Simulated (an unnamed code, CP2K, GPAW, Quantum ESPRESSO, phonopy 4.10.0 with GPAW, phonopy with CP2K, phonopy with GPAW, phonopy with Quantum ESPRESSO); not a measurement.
Consider CaSc, space group Pm-3m.

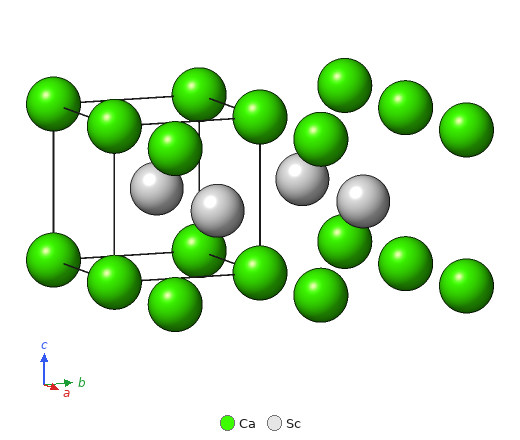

The structure (calcium green, scandium white). 2×2×1 cells are drawn. Some periodic images of atoms are drawn too.

```xyz
2
Lattice="3.9298 0.0000 0.0000 0.0000 3.9298 0.0000 0.0000 0.0000 3.9298" Properties=species:S:1:pos:R:3 pbc="T T T"
Ca    0.0000    0.0000    0.0000
Sc    1.9649    1.9649    1.9649
```

Computed with phonopy 4.10.0 with GPAW 26.7.0: DFT LDA, scalar-relativistic, plane waves, GPAW PAW setups. Settings: cutoff 500 eV, smearing width 0.1 eV, 10×10×10 k-mesh, 1×1×1 supercell, displacement 0.03 Å, n displaced cells 2.

No LO-TO term; unit eigenvectors of the mass-weighted matrix.

Q: Predict the vibrational modes at Γ.

2 atoms give 6 modes, of which three are translations at zero and 3 are optical. In the optical mode the centre of mass rests, so Ca takes the share M(Sc)/(M(Ca) + M(Sc)) = 53 % of the kinetic energy. The highest mode in this list at Γ, 195.1 cm⁻¹, has its largest share on Ca (53 % of the kinetic energy).

The modes at Γ (shares of kinetic energy by element, %):

| mode | frequency (cm⁻¹) | symmetry | Ca % | Sc % |
| --- | --- | --- | --- | --- |
| 1 | 0.0 | T1u | 47 | 53 |
| 2 | 0.0 | T1u | 47 | 53 |
| 3 | 0.0 | T1u | 47 | 53 |
| 4 | 195.1 | T1u | 53 | 47 |
| 5 | 195.1 | T1u | 53 | 47 |
| 6 | 195.1 | T1u | 53 | 47 |

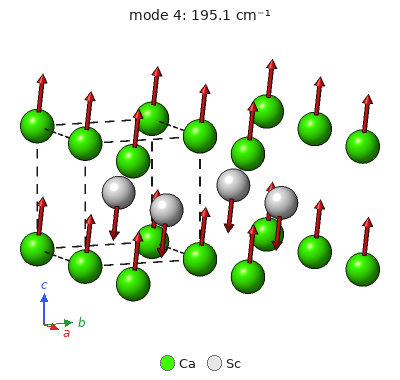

Displacement patterns of mode 4 at Γ; arrows are exaggerated. 2×2×1 cells are drawn.

The run (GPAW, forces on displaced supercells, LDA, CaSc, 2 atoms, k-mesh 10×10×10, supercell 1×1×1) took 50 s on 4 MPI ranks of Arm Neoverse V1, shared host.

[Host names and launcher messages were left out of these logs when they were recorded.]

[Logs are printed without paths, hosts, clocks, repeated set-up lines and the standing remarks that a program may print on its own settings, such as how far it seeks lower states.]

[Hosts, paths, dates, database ids (printed as entryN), source tags and the programs' standing remarks are cut or masked in the printed files.]

[This study's Quantum ESPRESSO runs used version 7.5.]
